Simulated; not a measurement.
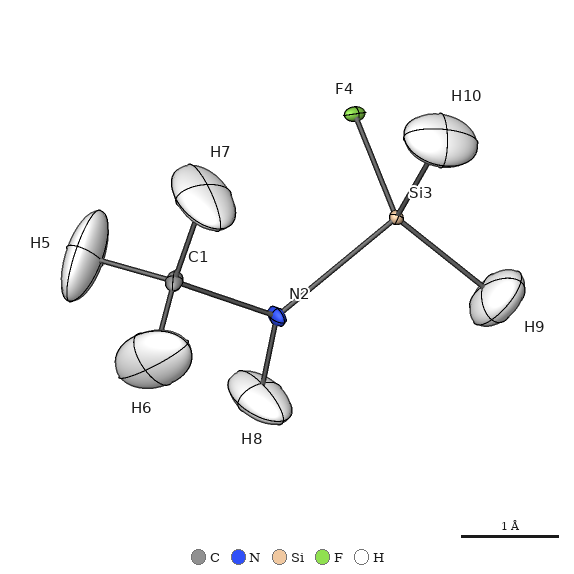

Displacement ellipsoids at the 50 % level, enlarged 1.5 times, from the internal vibrations of the free molecule (harmonic, no overall translation or rotation; no half-axis is drawn under 0.075 Å). Vibrations computed with RKS PBE0-D4/def2-TZVP. Temperature: 0 K (zero-point motion alone).

List U_eq and the three principal root-mean-square amplitudes for each kind of atom.

| atom | U_eq (Å²) | rms amplitudes (Å) |
| --- | --- | --- |
| C1 | 0.0020 | 0.025, 0.039, 0.063 |
| N2 | 0.0020 | 0.031, 0.041, 0.059 |
| Si3 | 0.00065 | 0.020, 0.023, 0.032 |
| F4 | 0.0016 | 0.024, 0.029, 0.057 |
| H5 | 0.0246 | 0.081, 0.141, 0.218 |
| H6 | 0.0244 | 0.089, 0.137, 0.216 |
| H7 | 0.0245 | 0.075, 0.133, 0.224 |
| H8 | 0.0200 | 0.076, 0.115, 0.202 |
| H9 | 0.0178 | 0.090, 0.141, 0.159 |
| H10 | 0.0187 | 0.087, 0.136, 0.173 |

A run of the PBE0-D4/def2-TZVP vibrational analysis behind this (10 atoms in its input) took 3.2 min of wall time on 2 threads of AMD EPYC 7R13. The host was shared with other jobs. The program was a development build.
